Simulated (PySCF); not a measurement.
# r2SCAN/def2-TZVP (core potential) run of INa (Sodium Iodide)

Aim: the vertical ionisation energy of INa (Sodium Iodide) at r2SCAN/def2-TZVP (core potential), from 2 runs. 

The calculation is run with PySCF 2.14.0.

### 1 Starting point

INa: 2 atoms, total charge 0, spin state singlet. SMILES: `[Na][I]`. The shape is that of a PBE0-D4/def2-TZVP optimisation.

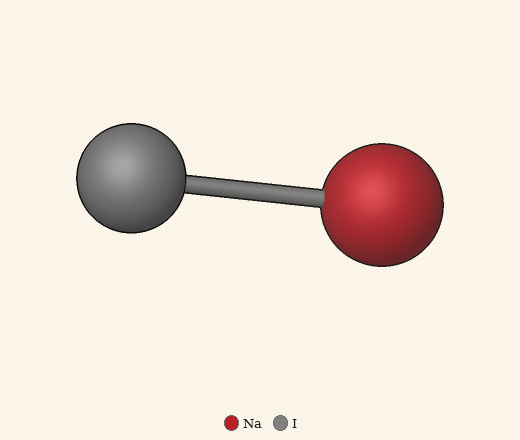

Viewed from a chosen angle; sodium red, iodine grey.

### 2 The energy at r2SCAN/def2-TZVP (core potential)

Contents of calc.py:

```python
from pyscf import gto, dft

mol = gto.M(
    atom='Na -0.000000 0.000000 0.044310; I 0.000000 -0.000000 2.758810',
    ecp={'I': 'def2-svp'},
    verbose=3,
    max_memory=1860,
    spin=0,
    basis='def2-tzvp',
)

mf = dft.RKS(mol, xc='r2scan')
mf.grids.level = 5
mf.conv_tol = 1e-10
mf.kernel()
if not mf.converged:
    mf = mf.newton().run(mf.mo_coeff, mf.mo_occ)

e_final = mf.e_tot
print(f'total energy: {e_final:.8f} hartree')
```

Command:

```console
$ OMP_NUM_THREADS=1 python calc.py
```

Log:

```text
converged SCF energy = -460.162452850745
total energy: -460.16245285 hartree
```

It took 13 s on 1 thread of Arm Neoverse V1, shared host; peak memory 0.41 GiB.

### 3 The doublet cation

Contents of run.py:

```python
from pyscf import gto, dft

mol = gto.M(
    atom=[
    ('Na', (-0.000000, 0.000000, 0.044310)),
    ('I', (0.000000, -0.000000, 2.758810)),
],
    max_memory=1860,
    basis='def2-tzvp',
    verbose=3,
    charge=1,
    spin=1,
    ecp={'I': 'def2-svp'},
)

ks = dft.UKS(mol)
ks.xc = 'r2scan'
ks.grids.level = 5
ks.conv_tol = 1e-10
ks.kernel()
if not ks.converged:
    ks = ks.newton().run(ks.mo_coeff, ks.mo_occ)

energy = ks.e_tot
print(f'total energy: {energy:.8f} hartree')
```

Command:

```console
$ OMP_NUM_THREADS=1 python run.py
```

Log:

```text
WARN: HOMO -1.08247032609729 >= LUMO -1.08247032609731

converged SCF energy = -459.861047991482  <S^2> = 0.75459503  2S+1 = 2.0045898
total energy: -459.86104799 hartree
```

It took 23 s on 1 thread of Arm Neoverse V1, shared host; peak memory 0.43 GiB.

### 4 Summary of results

Level: r2SCAN/def2-TZVP (core potential).

| quantity | value |
| --- | --- |
| singlet INa: total energy | -460.16245 Eh |
| singlet INa: dipole moment | 9.08 D |
| singlet INa: HOMO energy | -5.09 eV |
| singlet INa: LUMO energy | -1.67 eV |
| singlet INa: HOMO–LUMO gap | 3.42 eV |
| doublet cation: total energy | -459.86105 Eh |
| doublet cation: HOMO energy (highest over α and β) | -12.00 eV |
| doublet cation: LUMO energy (lowest over α and β) | -11.27 eV |
| doublet cation: ⟨S²⟩ | 0.755 |
| vertical ionisation energy (to the doublet cation) | 8.202 eV |

**Reading.** The vertical ionisation energy comes to 8.20 eV (791 kJ/mol). −ε(HOMO) before ionisation, 5.09 eV, is 3.11 eV below this ionisation energy.
